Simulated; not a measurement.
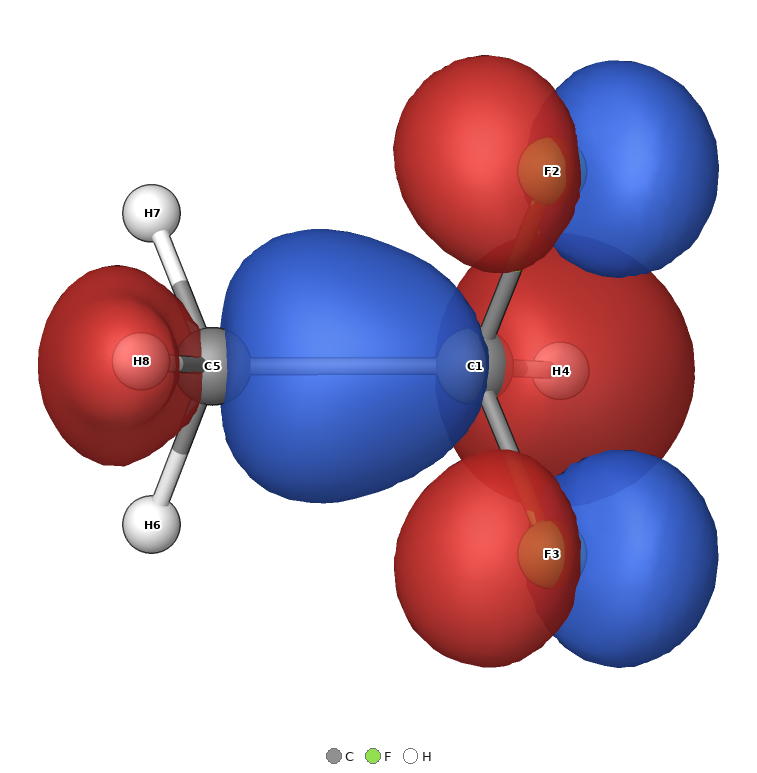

Figure. C2H4F2. The HOMO at ±0.15 Å⁻³ᐟ² (red and blue are the two phases), seen across its widest extent.

The product side of a reaction path; geometry: PBE0-D4/def2-TZVP.

Computed with an electronic-structure code, RKS PBE0-D4/def2-TZVPP.

The calculation's input:

```
crystal:
  periodic: [false, false, false]
  atoms:
    - {symbol: C, position_ang: [-0.127729, -0.695286, 0.099727]}
    - {symbol: F, position_ang: [-1.351840, -0.833918, 0.677161]}
    - {symbol: F, position_ang: [-0.189641, -1.304509, -1.115222]}
    - {symbol: H, position_ang: [0.589202, -1.253433, 0.711133]}
    - {symbol: C, position_ang: [0.208539, 0.754566, -0.062877]}
    - {symbol: H, position_ang: [1.182523, 0.857316, -0.542484]}
    - {symbol: H, position_ang: [0.239387, 1.239359, 0.913471]}
    - {symbol: H, position_ang: [-0.550542, 1.236006, -0.680909]}
basis:
  gaussian: {orbitals: def2-TZVPP}
hamiltonian: {xc: pbe0, dispersion: d4}
output: {orbitals: {seedname: orbitals}}
```

Run with:

```sh
dft run in.yaml --threads 2 --pin off --events-out ev --progress --plain --max-ram 4352MiB
```

Q: Describe this orbital and give its energy.

A: It lies mainly on F2 (about 20 %), F3 (about 20 %), C1 (about 20 %), C5 (about 15 %) and H4 (about 15 %). Its energy is −9.65 eV.

Timing: the PBE0-D4/def2-TZVPP run behind this (8 atoms in its input) needed 2.5 s on 2 threads (processor not recorded). The program was a development build.
